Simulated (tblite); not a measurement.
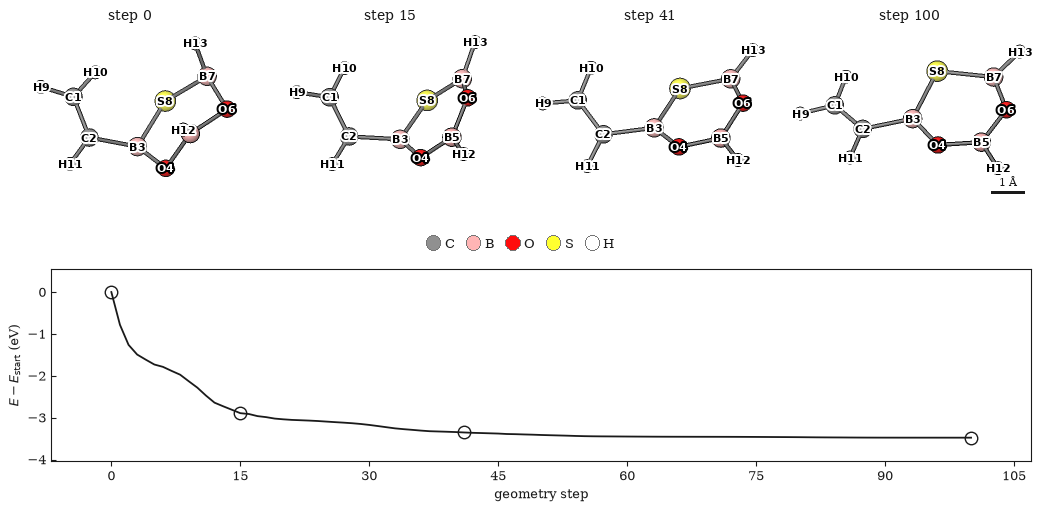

Frames of a relaxation of C2H5B3O2S, marked on the history of the run. A ball-and-stick model, seen at a tilt.

All numbers below come from tblite, GFN2-xTB geometry optimisation, gas phase. 

> Describe the path.

The atom that moves furthest after the best rigid fit is H12 (1.61 Å). Largest moves by element: H 1.61 Å, S 1.30 Å, B 1.17 Å, O 0.91 Å, C 0.78 Å. Near-neighbour distances that change, for instance: B3–O4 1.496 → 1.350 Å, O6–B7 1.472 → 1.339 Å, O4–B5 1.462 → 1.349 Å, B7–S8 1.910 → 1.803 Å. Among the angles between lasting bonds that change: B5–O6–B7 105.2° → 128.1°, B3–O4–B5 107.3° → 129.2°, O6–B7–S8 113.3° → 121.9°. Among other motions, torsion angles change about B5–O6 by about 70°, O4–B5 by about 70°. After 100 geometry steps the energy has fallen by 3.478 eV. From step 0 to 15: H atoms move most (0.98 Å), energy −2.893 eV. From step 15 to 41: H9 moves most (0.91 Å), energy −0.461 eV. From step 41 to 100: S and H atoms move most (0.72 Å), energy −0.125 eV.

```csv
step,"E − E(0), eV"
0,0.0000
1,-0.7820
2,-1.2613
3,-1.4926
4,-1.6146
5,-1.7308
6,-1.7868
7,-1.8827
8,-1.9740
9,-2.1304
10,-2.2828
15,-2.8931
19,-3.0223
24,-3.0804
29,-3.1512
34,-3.2753
38,-3.3303
43,-3.3679
48,-3.4012
53,-3.4306
57,-3.4474
62,-3.4536
67,-3.4568
72,-3.4585
76,-3.4619
81,-3.4686
86,-3.4749
91,-3.4778
95,-3.4782
100,-3.4784
```

The GFN2-xTB geometry optimisation behind this (13 atoms in its input) took 1 s (wall time) on one thread of Arm Neoverse N1, with a peak memory of 0.18 GiB. The host was shared, so the time is rough.
